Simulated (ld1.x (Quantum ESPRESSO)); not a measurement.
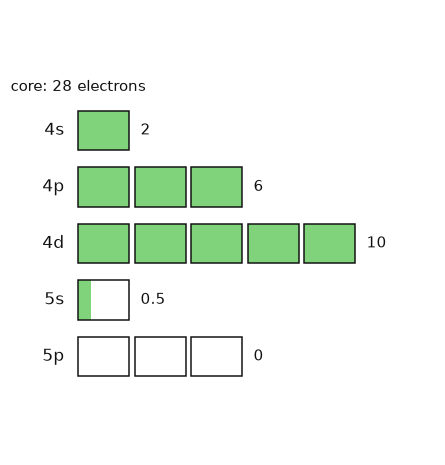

Fig. 1: The valence shells of the reference configuration: a box for each of the 2l + 1 orbitals, shaded by the share of the shell that is filled, with the electron count at the right.

## Pseudopotential generation: Ag (part 1 of 2)

- system: silver (Ag, Z = 47), core [Ar] 3d10, reference valence 4s2 4p6 4d10 5s0.5 5p0 (an ion of charge +0.5), valence charge 19.
- method: RRKJ potential, PW91, scalar-relativistic, made with ld1.x (Quantum ESPRESSO) 7.5

Summary:

- outcome: generated; the pseudo-atom misses its reference levels by up to 0.28 eV (5s, which has no pseudo-wave of its own)
- reference test: the pseudo-atom misses its own reference levels by up to 0.28 eV
- cutoffs needed: 70 Ry and 100 Ry (the cutoffs, on a coarse ladder, from which the occupation-weighted sum of valence levels, in a spherical-Bessel basis at the reference potential, stays within 10 and 1 mRy of its value at 400 Ry); ghost states and empty shells don't enter this sum
- ghost test: no ghost state below the valence levels in the s, p, d, f channels (spherical-Bessel basis up to 400 Ry, 20 bohr box)
- largest excitation error: -503 meV (all-electron minus pseudo) for 4s2 4p6 4d7 5s0 5p0, out of 7 test configurations
- range over which the phases arctan(r u′/u) at the test radius agree within 0.05 rad (a looser test near the poles than one of phase shifts): s: up to about -0.6 Ry; p: up to about 1.4 Ry; d: up to about 4.6 Ry
- hardware: 1 CPU thread, shared host
- wall time: 4.3 s

Notes:

An excitation error of 503 meV in its own tests makes this a poorly transferable potential. Warnings of the program, in the generation or the tests: convergence not achieved.

The input:
```
 &input
   title='Ag', zed=47., rel=1, dft='PW91', iswitch=3,
   config='[Kr] 4d10 5s0.5 5p0',
   nld=3, rlderiv=1.85, eminld=-9.0, emaxld=5.0, deld=0.04
 /
 &inputp
   pseudotype=2, tm=.false., lloc=2,
   nlcc=.false.,
   file_pseudopw='Ag.UPF', file_wfcaegen='ae.wfc', file_wfcncgen='nc.wfc', file_beta='beta', file_chi='chi'
 /
3
4S  1  0   2.00   0.00  1.40  1.40  0.0
4P  2  1   6.00   0.00  1.65  1.65  0.0
4D  3  2  10.00   0.00  1.70  1.70  0.0
 &test
   configts(1)='4s2 4p6 4d10 5s0.5 5p0'
 /
```

Input of the test run:
```
 &input
   title='Ag', zed=47., rel=1, dft='PW91', iswitch=2,
   config='[Kr] 4d10 5s0.5 5p0'
 /
 &test
   file_pseudo='Ag.UPF', nconf=8,
   configts(1)='4s2 4p6 4d10 5s0.5 5p0',
   configts(2)='4s2 4p6 4d10 5s1 5p0',
   configts(3)='4s2 4p6 4d10 5s0 5p0',
   configts(4)='4s2 4p6 4d9 5s0 5p0',
   configts(5)='4s2 4p6 4d9 5s2 5p0',
   configts(6)='4s2 4p6 4d8 5s0 5p0',
   configts(7)='4s2 4p6 4d7 5s0 5p0',
   configts(8)='4s2 4p6 4d9 5s1 5p1'
 /
```

Launched with:
```bash
ld1.x < Ag.in > Ag.out
```

Log:
```
     Program LD1 v.7.5
     --------------------------- All-electron run ----------------------------

     Ag
     scalar relativistic calculation

     atomic number is 47.00
     dft =PW91   lsd =0 sic =0 latt =0  beta=0.20 tr2=1.0E-14
     Exchange-correlation= PW91
                           (   1   4   2   2   0   0   0)
     mesh =1237 r(mesh) =  99.46963 a.u. xmin = -7.00 dx = 0.01250
     1 Ry =  13.60569312 eV, c = 137.03599908

     n l     nl                  e(Ry)          e(Ha)          e(eV)
     1 0     1S 1( 2.00)     -1862.2850      -931.1425    -25337.6780
     2 0     2S 1( 2.00)      -274.4437      -137.2218     -3733.9966
     2 1     2P 1( 6.00)      -246.2187      -123.1093     -3349.9756
     3 0     3S 1( 2.00)       -50.5436       -25.2718      -687.6802
     3 1     3P 1( 6.00)       -41.2729       -20.6365      -561.5466
     4 0     4S 1( 2.00)        -7.2804        -3.6402       -99.0552
     4 1     4P 1( 6.00)        -4.5998        -2.2999       -62.5834
     3 2     3D 1(10.00)       -26.6467       -13.3233      -362.5465
     4 2     4D 1(10.00)        -0.8406        -0.4203       -11.4371
     5 0     5S 1( 0.50)        -0.5717        -0.2859        -7.7788
     5 1     5P 1( 0.00)        -0.2517        -0.1259        -3.4250

     final scf error:  3.8E-15 reached in  22 iterations

     Etot =  -10633.512103 Ry,   -5316.756051 Ha, -144676.302489 eV

     Ekin =   11047.056162 Ry,    5523.528081 Ha,  150302.856057 eV
     Encl =  -25688.490985 Ry,  -12844.245493 Ha, -349509.725138 eV
     Eh   =    4307.611826 Ry,    2153.805913 Ha,   58608.044594 eV
     Exc  =    -299.689105 Ry,    -149.844553 Ha,   -4077.478002 eV

     normalization and overlap integrals

     s(1S/1S) =  1.000000  <r> =   0.0311  <r2> =    0.0013  r(max) =   0.0202
     s(2S/2S) =  1.000000  <r> =   0.1349  <r2> =    0.0215  r(max) =   0.1136
     s(2P/2P) =  1.000000  <r> =   0.1177  <r2> =    0.0169  r(max) =   0.0907
     s(3S/3S) =  1.000000  <r> =   0.3686  <r2> =    0.1554  r(max) =   0.3328
     s(3P/3P) =  1.000000  <r> =   0.3676  <r2> =    0.1569  r(max) =   0.3246
     s(4S/4S) =  1.000000  <r> =   0.9120  <r2> =    0.9431  r(max) =   0.8186
     s(4P/4P) =  1.000000  <r> =   1.0011  <r2> =    1.1502  r(max) =   0.8714
     s(3D/3D) =  1.000000  <r> =   0.3458  <r2> =    0.1425  r(max) =   0.2725
     s(4D/4D) =  1.000000  <r> =   1.4026  <r2> =    2.4314  r(max) =   1.0381
     s(5S/5S) =  1.000000  <r> =   2.9802  <r2> =   10.2514  r(max) =   2.4287
     s(5P/5P) =  1.000000  <r> =   4.2471  <r2> =   20.9958  r(max) =   3.3614

     ------------------------ End of All-electron run ------------------------

     --------------------- Generating NC pseudopotential ---------------------

      Generating local pot.: lloc=2, matching radius rcloc =   1.7000

      Wfc   4S  rcut= 1.384  Estimated cut-off energy=       69.90 Ry
      This function has    0 nodes for 0 < r <    1.384

      Wfc   4P  rcut= 1.648  Estimated cut-off energy=       68.01 Ry
      This function has    0 nodes for 0 < r <    1.648

     ------------------- End of pseudopotential generation -------------------

     --------------------------- All-electron run ----------------------------

     Ag
     scalar relativistic calculation

     atomic number is 47.00
     dft =PW91   lsd =0 sic =0 latt =0  beta=0.20 tr2=1.0E-14
     Exchange-correlation= PW91
                           (   1   4   2   2   0   0   0)
     mesh =1237 r(mesh) =  99.46963 a.u. xmin = -7.00 dx = 0.01250
     1 Ry =  13.60569312 eV, c = 137.03599908

     n l     nl                  e(Ry)          e(Ha)          e(eV)
     1 0     1S 1( 2.00)     -1862.2850      -931.1425    -25337.6780
     2 0     2S 1( 2.00)      -274.4437      -137.2218     -3733.9966
     2 1     2P 1( 6.00)      -246.2187      -123.1093     -3349.9756
     3 0     3S 1( 2.00)       -50.5436       -25.2718      -687.6802
     3 1     3P 1( 6.00)       -41.2729       -20.6365      -561.5466
     4 0     4S 1( 2.00)        -7.2804        -3.6402       -99.0552
     4 1     4P 1( 6.00)        -4.5998        -2.2999       -62.5834
     3 2     3D 1(10.00)       -26.6467       -13.3233      -362.5465
     4 2     4D 1(10.00)        -0.8406        -0.4203       -11.4371
     5 0     5S 1( 0.50)        -0.5717        -0.2859        -7.7788
     5 1     5P 1( 0.00)        -0.2517        -0.1259        -3.4250

     final scf error:  3.8E-15 reached in  22 iterations

     Etot =  -10633.512103 Ry,   -5316.756051 Ha, -144676.302489 eV

     Ekin =   11047.056162 Ry,    5523.528081 Ha,  150302.856057 eV
     Encl =  -25688.490985 Ry,  -12844.245493 Ha, -349509.725138 eV
     Eh   =    4307.611826 Ry,    2153.805913 Ha,   58608.044594 eV
     Exc  =    -299.689105 Ry,    -149.844553 Ha,   -4077.478002 eV

     normalization and overlap integrals

     s(1S/1S) =  1.000000  <r> =   0.0311  <r2> =    0.0013  r(max) =   0.0202
     s(2S/2S) =  1.000000  <r> =   0.1349  <r2> =    0.0215  r(max) =   0.1136
     s(2P/2P) =  1.000000  <r> =   0.1177  <r2> =    0.0169  r(max) =   0.0907
     s(3S/3S) =  1.000000  <r> =   0.3686  <r2> =    0.1554  r(max) =   0.3328
     s(3P/3P) =  1.000000  <r> =   0.3676  <r2> =    0.1569  r(max) =   0.3246
     s(4S/4S) =  1.000000  <r> =   0.9120  <r2> =    0.9431  r(max) =   0.8186
     s(4P/4P) =  1.000000  <r> =   1.0011  <r2> =    1.1502  r(max) =   0.8714
     s(3D/3D) =  1.000000  <r> =   0.3458  <r2> =    0.1425  r(max) =   0.2725
     s(4D/4D) =  1.000000  <r> =   1.4026  <r2> =    2.4314  r(max) =   1.0381
     s(5S/5S) =  1.000000  <r> =   2.9802  <r2> =   10.2514  r(max) =   2.4287
     s(5P/5P) =  1.000000  <r> =   4.2471  <r2> =   20.9958  r(max) =   3.3614

     ------------------------ End of All-electron run ------------------------

     Computing logarithmic derivative in   1.85637
     Message from routine run_pseudo:
     Warning: convergence not achieved
     Computing logarithmic derivative in   1.85637
     Computing the partial wave expansion
     R is outside the sphere for l=    0 j= 0.00
     R is outside the sphere for l=    1 j= 0.00
       no projector for channel:   2

     ---------------------- Testing the pseudopotential ----------------------

     Ag
     scalar relativistic calculation

     atomic number is 47.00   valence charge is 19.00
     dft =PW91   lsd =0 sic =0 latt =0  beta=0.20 tr2=1.0E-14
     mesh =1237 r(mesh) =  99.46963 xmin = -7.00 dx = 0.01250

     n l     nl             e AE (Ry)        e PS (Ry)    De AE-PS (Ry)
     1 0     4S   1( 2.00)       -7.28042       -7.28042       -0.00000
     2 1     4P   1( 6.00)       -4.59980       -4.59980       -0.00000
     3 2     4D   1(10.00)       -0.84061       -0.84061        0.00000
     2 0     5S   1( 0.50)       -0.57173       -0.59253        0.02079  !
     3 1     5P   1( 0.00)       -0.25173       -0.25344        0.00171

     eps = 8.8E-12  iter =201

     Etot =  -10633.512103 Ry,   -5316.756051 Ha, -144676.302489 eV
     Etotps =  -293.841842 Ry,    -146.920921 Ha,   -3997.921935 eV

     Ekin =     106.439231 Ry,      53.219615 Ha,    1448.179508 eV
     Encl =    -640.403859 Ry,    -320.201929 Ha,   -8713.138376 eV
     Ehrt =     251.384032 Ry,     125.692016 Ha,    3420.254002 eV
     Ecxc =     -27.798773 Ry,     -13.899386 Ha,    -378.221572 eV
     Epseu=      16.537526 Ry,       8.268763 Ha,     225.004503 eV

     ---------------------- End of pseudopotential test ----------------------
```

Output of the test run (extracts):
```
     ---------------------- Testing the pseudopotential ----------------------

     Ag
     scalar relativistic calculation

     atomic number is 47.00   valence charge is 19.00
     dft =PW91   lsd =0 sic =0 latt =0  beta=0.20 tr2=1.0E-14
     mesh =1237 r(mesh) =  99.46963 xmin = -7.00 dx = 0.01250

     n l     nl             e AE (Ry)        e PS (Ry)    De AE-PS (Ry)
     1 0     4S   1( 2.00)       -7.28042       -7.28042       -0.00000
     2 1     4P   1( 6.00)       -4.59980       -4.59980       -0.00000
     3 2     4D   1(10.00)       -0.84061       -0.84061        0.00000
     2 0     5S   1( 0.50)       -0.57173       -0.59253        0.02079  !
     3 1     5P   1( 0.00)       -0.25173       -0.25344        0.00171

     eps = 6.9E-12  iter =201

     Etot =  -10633.512103 Ry,   -5316.756051 Ha, -144676.302489 eV
     Etotps =  -293.841842 Ry,    -146.920921 Ha,   -3997.921935 eV

     Ekin =     106.439231 Ry,      53.219615 Ha,    1448.179508 eV
     Encl =    -640.403859 Ry,    -320.201929 Ha,   -8713.138376 eV
     Ehrt =     251.384032 Ry,     125.692016 Ha,    3420.254002 eV
     Ecxc =     -27.798773 Ry,     -13.899386 Ha,    -378.221572 eV
     Epseu=      16.537526 Ry,       8.268763 Ha,     225.004503 eV

     ---------------------- End of pseudopotential test ----------------------

     ---------------------- Testing the pseudopotential ----------------------

     Ag
     scalar relativistic calculation

     atomic number is 47.00   valence charge is 19.00
     dft =PW91   lsd =0 sic =0 latt =0  beta=0.20 tr2=1.0E-14
     mesh =1237 r(mesh) =  99.46963 xmin = -7.00 dx = 0.01250

     n l     nl             e AE (Ry)        e PS (Ry)    De AE-PS (Ry)
     1 0     4S   1( 2.00)       -6.99104       -6.98393       -0.00711  !
     2 1     4P   1( 6.00)       -4.30920       -4.30243       -0.00676  !
     3 2     4D   1(10.00)       -0.55150       -0.54583       -0.00568  !
     2 0     5S   1( 1.00)       -0.32791       -0.34254        0.01463  !
     3 1     5P   1( 0.00)       -0.05829       -0.05790       -0.00039

     eps = 8.9E-12  iter =201

     Etot =  -10633.736023 Ry,   -5316.868011 Ha, -144679.349079 eV
     Etotps =  -294.074654 Ry,    -147.037327 Ha,   -4001.089500 eV
     dEtot_ae =      -0.223920 Ry
     dEtot_ps =      -0.232812 Ry,   Delta E=       0.008891 Ry

     Ekin =     106.211995 Ry,      53.105998 Ha,    1445.087816 eV
     Encl =    -645.996482 Ry,    -322.998241 Ha,   -8789.229889 eV
     Ehrt =     256.947243 Ry,     128.473621 Ha,    3495.945331 eV
     Ecxc =     -27.962855 Ry,     -13.981427 Ha,    -380.454021 eV
     Epseu=      16.725444 Ry,       8.362722 Ha,     227.561263 eV

     ---------------------- End of pseudopotential test ----------------------

     ---------------------- Testing the pseudopotential ----------------------

     Ag
     scalar relativistic calculation

     atomic number is 47.00   valence charge is 19.00
     dft =PW91   lsd =0 sic =0 latt =0  beta=0.20 tr2=1.0E-14
     mesh =1237 r(mesh) =  99.46963 xmin = -7.00 dx = 0.01250

     n l     nl             e AE (Ry)        e PS (Ry)    De AE-PS (Ry)
     1 0     4S   1( 2.00)       -7.59696       -7.60515        0.00819  !
     2 1     4P   1( 6.00)       -4.91750       -4.92521        0.00771  !
     3 2     4D   1(10.00)       -1.15514       -1.16140        0.00627  !
     2 0     5S   1( 0.00)       -0.83666       -0.86385        0.02719  !
     3 1     5P   1( 0.00)       -0.47206       -0.47677        0.00471

     eps = 7.3E-11  iter =201

     Etot =  -10633.160868 Ry,   -5316.580434 Ha, -144671.523692 eV
     Etotps =  -293.478566 Ry,    -146.739283 Ha,   -3992.979314 eV
     dEtot_ae =       0.351235 Ry
     dEtot_ps =       0.363276 Ry,   Delta E=      -0.012041 Ry

     Ekin =     106.666461 Ry,      53.333231 Ha,    1451.271142 eV
     Encl =    -634.271265 Ry,    -317.135633 Ha,   -8629.700193 eV
     Ehrt =     245.452965 Ry,     122.726482 Ha,    3339.557717 eV
     Ecxc =     -27.621525 Ry,     -13.810763 Ha,    -375.809993 eV
     Epseu=      16.294797 Ry,       8.147399 Ha,     221.702013 eV

     ---------------------- End of pseudopotential test ----------------------
```

(Continued in part 2.)
